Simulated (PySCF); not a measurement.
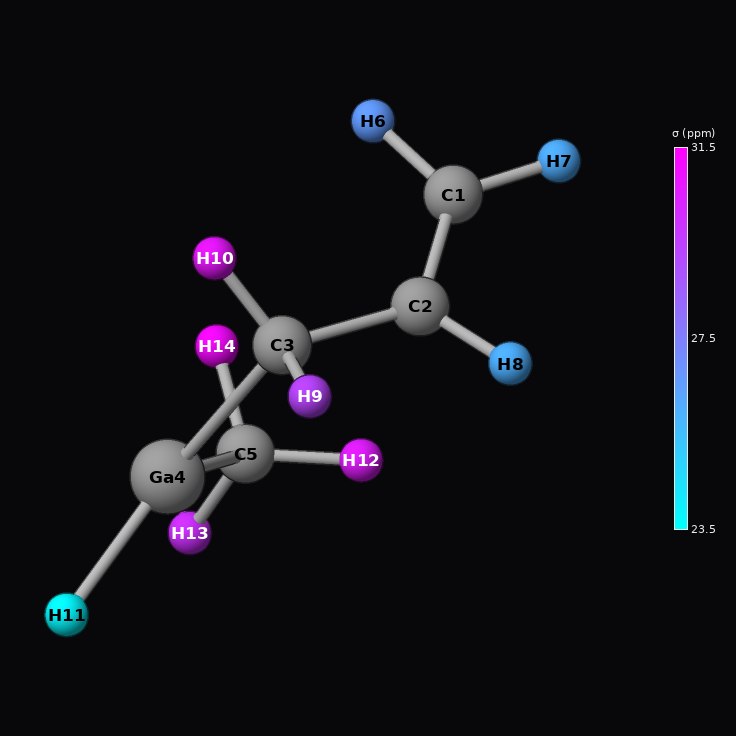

Atoms are coloured by their isotropic NMR shieldings (H only, the others grey). Geometry: a frame of a GFN2-xTB molecular-dynamics simulation, not a minimum. Level of theory: GIAO PBE0/pcSseg-1 NMR shielding, non-relativistic, gas phase (PySCF 2.14.0).

> Which H atom is the most shielded (lowest chemical shift)?

H14 (31.18 ppm).

> Which H atom is the least shielded (highest chemical shift)?

H11 (23.73 ppm).

> How wide is the range of H shifts?

7.45 ppm.

Give the isotropic NMR shieldings of the H atoms atom by atom.

```csv
atom,σ (ppm)
H6,26.61
H7,26.05
H8,25.98
H9,29.33
H10,30.77
H11,23.73
H12,30.55
H13,29.97
H14,31.18
```

The PBE0/pcSseg-1 NMR shielding run behind this (14 atoms in its input) took 30 s (wall time) on one thread (processor not recorded).
